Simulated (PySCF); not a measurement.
## C₃H₈FNSi: a changed input and its effect

System: C₃H₈FNSi, SMILES C=C(F)[SiH2]NC.
Method of run A: TDA revPBE/def2-SVPD, vertical, gas phase, core orbitals frozen in the response (PySCF 2.14.0).

The geometry comes from this level: GFN2-xTB. Text and figures count atoms from 1; the logs count them from 0 in places.

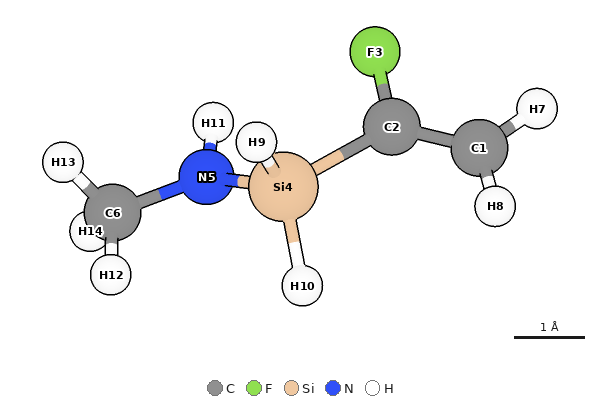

The structure as given in the input (ball-and-stick view, seen at a tilt; atoms are numbered from 1 in the order of the input).

## Input file, run A
```
{"job": {"kind": "uv", "xc": "revPBE", "basis": "def2-SVPD", "nstates": 25, "ntriplets": 0, "tda": true}, "charge": 0, "multiplicity": 1}
C      2.893967    -0.091365     0.053146
C      1.660311     0.354855    -0.089216
F      1.402163     1.182191    -1.143260
Si     0.170502     0.017989     1.031005
N     -1.148595    -0.014403    -0.057836
C     -2.517755    -0.235886     0.337592
H      3.688728     0.170323    -0.626189
H      3.132581    -0.744129     0.870764
H      0.138072     1.054140     2.080516
H      0.297109    -1.301698     1.653912
H     -1.082765     0.520832    -0.911704
H     -2.532806    -0.893128     1.203987
H     -3.030512     0.693591     0.607952
H     -3.071679    -0.713784    -0.472784
```

The first line tells a small driver script what to run in PySCF; the rest is the geometry in Å.

Launched with:
```bash
OMP_NUM_THREADS=1 python <driver script> task.json out
```

Hardware: 1 CPU thread, shared host.

## Output (run A)
```
coarse grid: 11992 points
cycle   1  E = -562.5985421710  dE =  4.137e-01  |g| = 6.173e-01  |ddm| = 5.139e+00
cycle   2  E = -562.3999598941  dE =  1.986e-01  |g| = 1.110e+00  |ddm| = 2.366e+00
cycle   3  E = -562.6796885520  dE = -2.797e-01  |g| = 1.676e-01  |ddm| = 1.642e+00
cycle   4  E = -562.6865451257  dE = -6.857e-03  |g| = 5.836e-02  |ddm| = 2.799e-01
cycle   5  E = -562.6871758292  dE = -6.307e-04  |g| = 3.111e-02  |ddm| = 9.700e-02
cycle   6  E = -562.6874086491  dE = -2.328e-04  |g| = 8.463e-03  |ddm| = 4.541e-02
cycle   7  E = -562.6874278626  dE = -1.921e-05  |g| = 1.275e-03  |ddm| = 1.282e-02
cycle   8  E = -562.6874283196  dE = -4.570e-07  |g| = 2.254e-04  |ddm| = 2.695e-03
final grid: 111128 points
cycle   9  E = -562.7777316940  dE = -3.024e-05  |g| = 1.140e-02  |ddm| = 1.336e-01
cycle  10  E = -562.7776712581  dE =  6.044e-05  |g| = 1.972e-02  |ddm| = 3.760e-02
cycle  11  E = -562.7777630641  dE = -9.181e-05  |g| = 2.713e-03  |ddm| = 2.461e-02
cycle  12  E = -562.7777645656  dE = -1.501e-06  |g| = 3.190e-04  |ddm| = 2.969e-03
cycle  13  E = -562.7777645811  dE = -1.557e-08  |g| = 1.793e-04  |ddm| = 5.719e-04
cycle  14  E = -562.7777645889  dE = -7.788e-09  |g| = 5.594e-05  |ddm| = 2.612e-04
cycle  15  E = -562.7777645898  dE = -8.636e-10  |g| = 1.161e-05  |ddm| = 9.543e-05
converged SCF energy = -562.7777645898

Static polarisability (au): isotropic 75.431, principal 60.647 68.325 97.321

Singlet excitations
state   eV       nm        f      main configurations
  1   4.4151    280.8   0.00893   H->L 0.99
  2   5.1023    243.0   0.00751   H->L+1 0.98
  3   5.6093    221.0   0.00317   H->L+2 0.99
  4   5.9483    208.4   0.01481   H->L+3 0.98
  5   5.9914    206.9   0.00571   H-1->L+1 0.95
  6   6.3926    193.9   0.00626   H->L+4 0.79, H->L+5 0.21
  7   6.4302    192.8   0.01233   H->L+5 0.78, H->L+4 0.21
  8   6.5410    189.5   0.01027   H-1->L+2 0.96
  9   6.8418    181.2   0.01751   H-1->L+3 0.57, H-2->L 0.33
 10   6.8712    180.4   0.00270   H->L+6 0.96
 11   6.9117    179.4   0.00457   H-2->L 0.60, H-1->L+3 0.36
 12   7.1102    174.4   0.32218   H-1->L 0.52, H-3->L 0.12
 13   7.2472    171.1   0.01035   H->L+7 0.93
 14   7.3269    169.2   0.00689   H-1->L+4 0.95
 15   7.3917    167.7   0.01011   H-2->L+1 0.61, H-3->L 0.27, H-1->L+5 0.09
 16   7.4018    167.5   0.02609   H-1->L+5 0.76, H-3->L 0.18
 17   7.5352    164.5   0.04627   H->L+8 0.85
 18   7.5881    163.4   0.04351   H-3->L 0.30, H-4->L 0.22, H-2->L+1 0.20
 19   7.6851    161.3   0.04784   H->L+9 0.91
 20   7.8223    158.5   0.00398   H-4->L 0.53, H-1->L+6 0.19, H-2->L+2 0.09
 21   7.8660    157.6   0.00909   H-1->L+6 0.75, H-2->L+2 0.14
 22   7.9522    155.9   0.00230   H-2->L+2 0.68
 23   7.9806    155.4   0.00757   H->L+10 0.91
 24   8.1716    151.7   0.00999   H-3->L+1 0.84
 25   8.2212    150.8   0.00776   H->L+11 0.65, H->L+12 0.16, H-2->L+3 0.13
```

The input of run B differs as follows (lines with − go, lines with + come):
```diff
-"xc": "revPBE"
-"basis": "def2-SVPD"
-"nstates": 25
-"ntriplets": 0
+"xc": "B97-2"
+"basis": "6-31++G**"
+"nstates": 6
+"ntriplets": 2
```

Predict how the results change.

The total energies belong to different models, so their difference says nothing on which is more stable or more accurate. The HOMO goes from −5.44 to −6.55 eV. The LUMO goes from −1.10 to −0.27 eV. The dipole moment goes from 0.90 to 1.09 D. The lowest excitation goes from 4.42 to 5.30 eV. The strongest computed line goes from 7.11 to 6.18 eV (the strongest in each run, whichever transition that is). The functional changes from revPBE to B97-2. The SCF takes 13 iterations against 15. The basis functions go from 191 to 160.

## Output (run B)
```
coarse grid: 11992 points
cycle   1  E = -563.1056897873  dE =  5.133e-01  |g| = 5.485e-01  |ddm| = 3.831e+00
cycle   2  E = -563.0463622116  dE =  5.933e-02  |g| = 7.760e-01  |ddm| = 1.495e+00
cycle   3  E = -563.1684334133  dE = -1.221e-01  |g| = 7.769e-02  |ddm| = 1.015e+00
cycle   4  E = -563.1697791003  dE = -1.346e-03  |g| = 2.388e-02  |ddm| = 1.698e-01
cycle   5  E = -563.1699266132  dE = -1.475e-04  |g| = 5.386e-03  |ddm| = 4.169e-02
cycle   6  E = -563.1699317126  dE = -5.099e-06  |g| = 3.036e-03  |ddm| = 1.233e-02
final grid: 111128 points
cycle   7  E = -563.1216533302  dE = -2.474e-05  |g| = 7.328e-03  |ddm| = 7.574e-02
cycle   8  E = -563.1216281907  dE =  2.514e-05  |g| = 1.250e-02  |ddm| = 2.267e-02
cycle   9  E = -563.1216662570  dE = -3.807e-05  |g| = 9.785e-04  |ddm| = 1.505e-02
cycle  10  E = -563.1216665018  dE = -2.448e-07  |g| = 1.620e-04  |ddm| = 1.319e-03
cycle  11  E = -563.1216665062  dE = -4.361e-09  |g| = 1.039e-04  |ddm| = 4.442e-04
cycle  12  E = -563.1216665087  dE = -2.501e-09  |g| = 1.208e-05  |ddm| = 1.472e-04
cycle  13  E = -563.1216665087  dE = -3.513e-11  |g| = 3.314e-06  |ddm| = 3.058e-05
converged SCF energy = -563.1216665087

Static polarisability (au): isotropic 68.987, principal 56.503 61.896 88.561

Singlet excitations
state   eV       nm        f      main configurations
  1   5.2960    234.1   0.00038   H->L 0.74, H->L+1 0.23
  2   5.5639    222.8   0.01700   H->L+1 0.75, H->L 0.24
  3   6.0654    204.4   0.01022   H->L+2 0.83
  4   6.1780    200.7   0.02887   H->L+3 0.88
  5   6.4006    193.7   0.01428   H->L+4 0.81
  6   6.4532    192.1   0.00614   H-1->L+1 0.62, H-1->L 0.17

Triplet excitations (Tamm-Dancoff, eV): 4.4295 5.1636
```

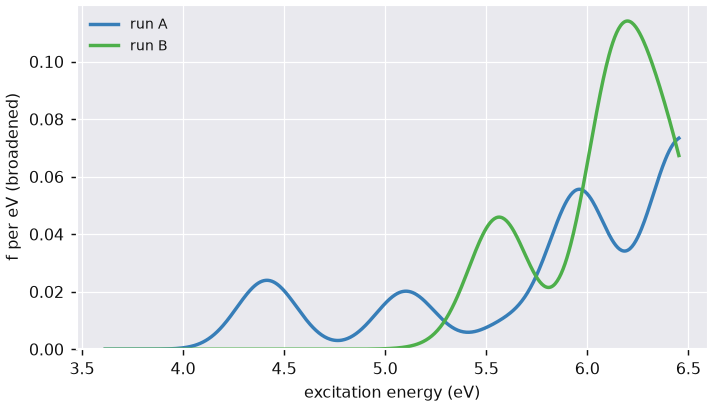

Absorption of the two runs from their computed states, each broadened by a Gaussian of 0.35 eV full width; the range ends where the shorter list of states ends.

## The two runs side by side

| quantity | run A | run B |
| --- | --- | --- |
| outcome | converged | converged |
| total energy (hartree) | −562.777765 | −563.121667 |
| HOMO (eV) | −5.44 | −6.55 |
| LUMO (eV) | −1.10 | −0.27 |
| dipole moment (D) | 0.90 | 1.09 |
| lowest excitation (eV) | 4.42 | 5.30 |
| SCF iterations | 15 | 13 |
| strongest computed line (eV) | 7.11 | 6.18 |
| basis functions | 191 | 160 |
| wall time (shared host) | 94 s | 34 s |

Hardware used for the timed runs behind this: one thread of AMD EPYC. The machines were shared with other jobs.
